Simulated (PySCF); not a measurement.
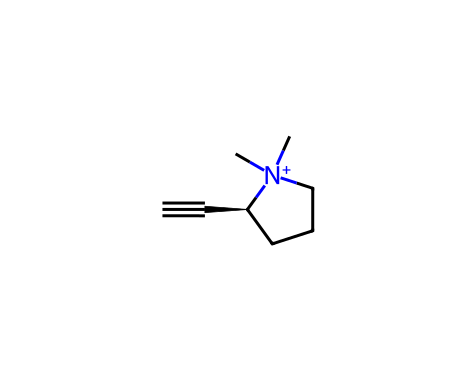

A structural formula. State: charge +1, singlet.

Transcribe the drawing into SMILES.

Answer. C#C[C@@H]1CCC[N+]1(C)C

What is the molecular formula?

Answer. C8H14N, charge +1.

An optimisation with PBE0-D3(BJ)/def2-SVP gave a structure of which point group?

Answer. C1.

More results for the same structure follow; atom numbers are the same in all pictures, views and colours differ. Computed geometry: PBE0-D3(BJ)/def2-SVP optimisation. No frequency run is at hand to confirm it as a minimum.

Shape

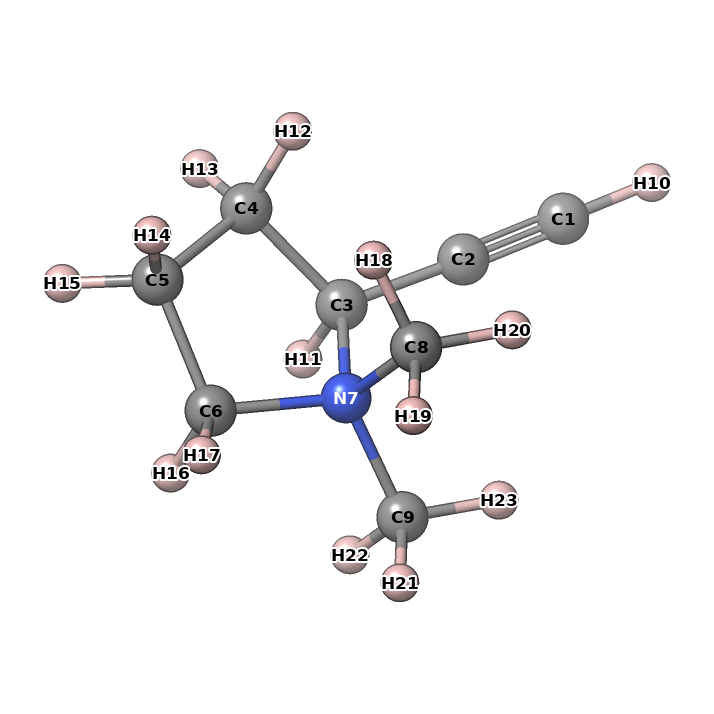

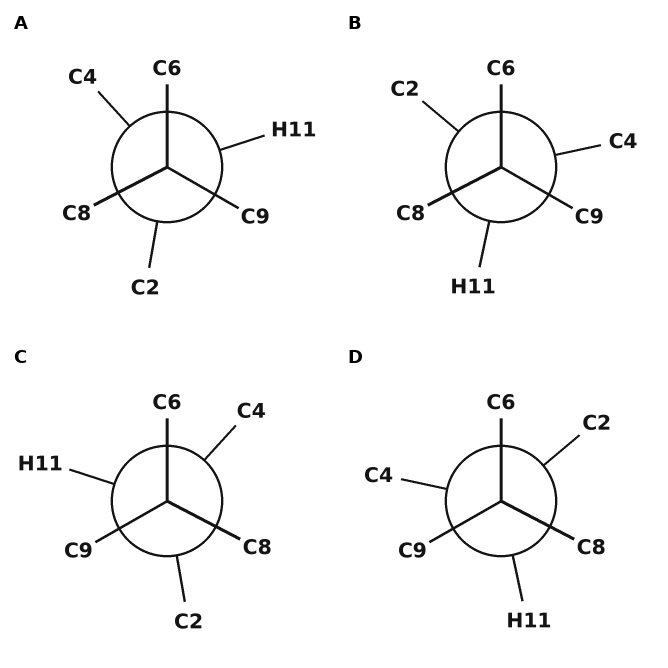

Atoms fade into the background with distance from the viewer. Bonds that would overlap in a projection are set slightly apart. No frequency run is at hand to confirm it as a minimum.

Which Newman projection shows the view along N7–C3, with N7 in front?

Answer. C. The torsion angle C6–N7–C3–C4 is 42°, synclinal (gauche).

Electronic properties

No frequency run is at hand to confirm it as a minimum. Method: PBE0/pcSseg-1 in water (IEF-PCM) (PySCF 2.14.0).

Give the HOMO energy (Kohn–Sham orbital) at this level.

Answer. −8.47 eV.

Give the LUMO energy (Kohn–Sham orbital) at this level.

Answer. −0.15 eV.

NMR shielding

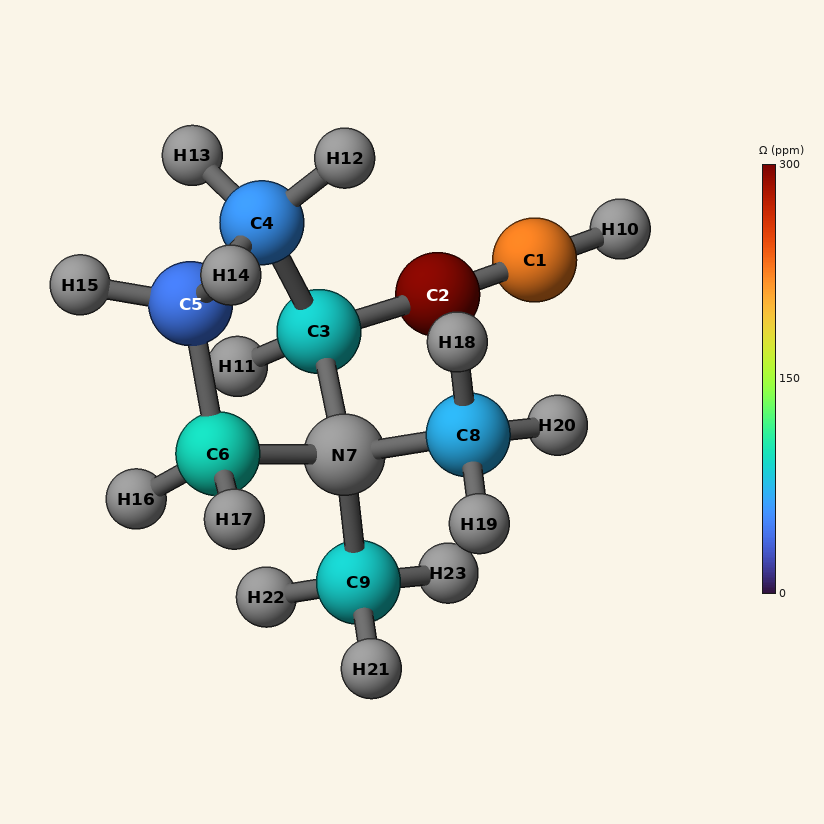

The C atoms are coloured by the span of their shielding tensor. No frequency run is at hand to confirm it as a minimum. Properties computed with GIAO PBE0/pcSseg-1 NMR shielding, non-relativistic, IEF-PCM dimethylsulfoxide (PySCF 2.14.0). Principal shieldings σ11 ≤ σ22 ≤ σ33, span Ω = σ33 − σ11, skew κ = 3(σiso − σ22)/Ω.

Which C atom has the most anisotropic shielding?

Answer. C2, with a span of 293 ppm.

Give the shielding tensors of the C atoms.

```csv
atom,σ11,σ22,σ33,σiso,Ω,κ
C1,11.8,31.6,234.7,92.7,222.9,0.82
C2,5.1,16.3,298.1,106.5,293.0,0.92
C3,74.7,108.7,162.6,115.3,88.0,0.23
C4,121.0,159.0,181.9,154.0,60.9,−0.25
C5,135.1,173.1,181.0,163.1,45.9,−0.66
C6,76.8,105.8,171.8,118.1,94.9,0.39
C8,111.3,123.9,183.2,139.5,71.9,0.65
C9,96.0,117.8,184.7,132.8,88.7,0.51
```

Shieldings and span in ppm.

Ring current

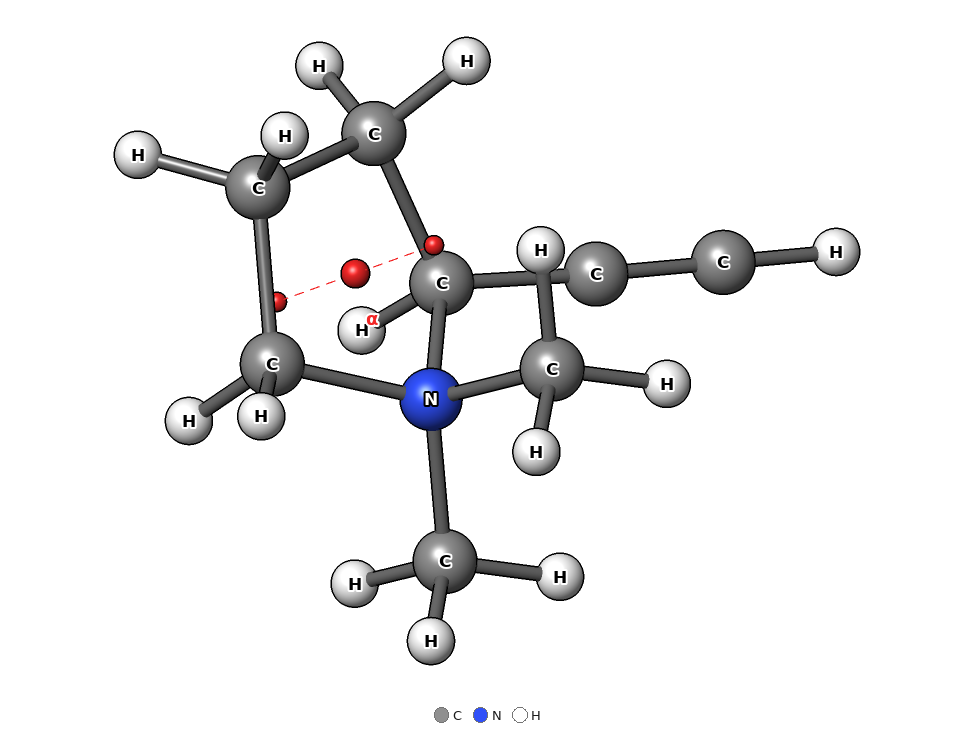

The small points mark where nucleus-independent chemical shifts (NICS) were computed: at the centre of each lettered ring and 1 Å above and below it. No frequency run is at hand to confirm it as a minimum. Properties computed with GIAO PBE0/pcSseg-1 NMR shielding, non-relativistic, IEF-PCM water (PySCF 2.14.0).

Give NICS(0), NICS(1) and the out-of-plane component NICS(1)zz for each ring (means of the two sides).

| ring | members | NICS(0) | NICS(1) | NICS(1)zz |
| --- | --- | --- | --- | --- |
| α | C4N | −7.9 | −4.3 | −5.5 |

Values in ppm.

What do the values say about the ring currents?

Answer. Ring α: weak, as in a non-aromatic ring. NICS is one index among several.

Wall time of the runs with 23 atoms in the input: PBE0/pcSseg-1 NMR shielding (2 runs), 75 to 76 s each; PBE0-D3(BJ)/def2-SVP geometry optimisation, 2.5 min. They ran on one thread (processor not recorded). Each time covers all that its run computed.
